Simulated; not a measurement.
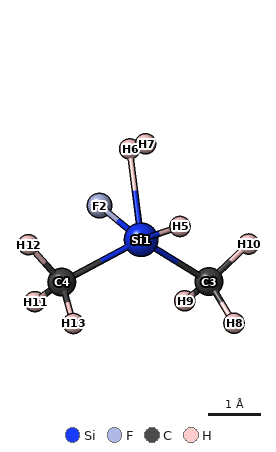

This is the input geometry for a relaxation of C2H9FSi (started from a transition state, displaced along its imaginary mode). The picture is a ball-and-stick view, seen at a tilt.

Method: RKS PBE0-D4/def2-TZVP.

Input
```yaml
crystal:
  periodic: [false, false, false]
  atoms:
    - {symbol: Si, position_ang: [0.120554, 0.139040, 0.234162]}
    - {symbol: F, position_ang: [1.401313, -0.485338, -0.808447]}
    - {symbol: C, position_ang: [-0.534565, -1.543972, 0.591563]}
    - {symbol: C, position_ang: [-0.514827, 1.268220, -1.072510]}
    - {symbol: H, position_ang: [-0.284436, 0.907346, 1.528909]}
    - {symbol: H, position_ang: [1.908552, 0.285220, 0.514047]}
    - {symbol: H, position_ang: [1.737134, 0.600578, 1.044534]}
    - {symbol: H, position_ang: [-1.568701, -1.502052, 0.940091]}
    - {symbol: H, position_ang: [-0.450616, -2.124909, -0.322577]}
    - {symbol: H, position_ang: [0.063390, -2.027742, 1.367701]}
    - {symbol: H, position_ang: [-0.435695, 0.740593, -2.017937]}
    - {symbol: H, position_ang: [0.101276, 2.169573, -1.126500]}
    - {symbol: H, position_ang: [-1.543378, 1.573444, -0.872934]}
basis:
  gaussian: {orbitals: def2-TZVP}
hamiltonian: {xc: pbe0, dispersion: d4}
relax: {f_tol: 0.005, max_steps: 200}
```

Command:
```bash
dft run in.yaml --threads 4 --pin off --events-out ev --progress --plain --max-ram 9574MiB
```

### Predict the outcome.

The largest move after the best rigid fit is that of H7, 2.22 Å. Largest moves by element: H 2.22 Å, F 0.62 Å, C 0.46 Å, Si 0.27 Å. Near-neighbour distances that change, for instance: Si1–H7 1.866 → 4.347 Å, Si1–H6 1.816 → 3.693 Å, Si1–F2 1.766 → 1.610 Å, H6–H7 0.641 → 0.747 Å. Among the angles between lasting bonds that change: F2–Si1–H5 148.6° → 106.4°, F2–Si1–C3 92.8° → 108.1°, C3–Si1–C4 125.2° → 112.8°. After 29 accepted moves (31 points after the start) the energy has fallen by 2.314 eV. Largest force component: 5.8 eV/Å at the start, 0.0009 eV/Å at the end. The line search rejected the trial steps at points 13, 17 of the run, counted from 0. The forces were under the threshold at step 21 (counted from 0), but the run went on from there. The run took 3.5 min on 4 threads of AMD EPYC, with other jobs on the host.

The structure at the end:

```xyz
13

Si   -0.1193    0.0741    0.1210
F     1.4218   -0.1732   -0.2759
C    -0.9283   -1.5809    0.3505
C    -0.9074    1.0795   -1.2259
H    -0.1066    0.8323    1.4008
H     3.3519    0.6899    1.2202
H     3.8180    0.9827    1.7251
H    -1.9698   -1.4571    0.6602
H    -0.9176   -2.1565   -0.5784
H    -0.4156   -2.1635    1.1193
H    -0.8964    0.5411   -2.1769
H    -0.3827    2.0276   -1.3641
H    -1.9481    1.3039   -0.9758
```

The end point in the same view:

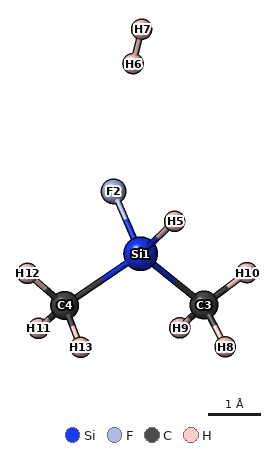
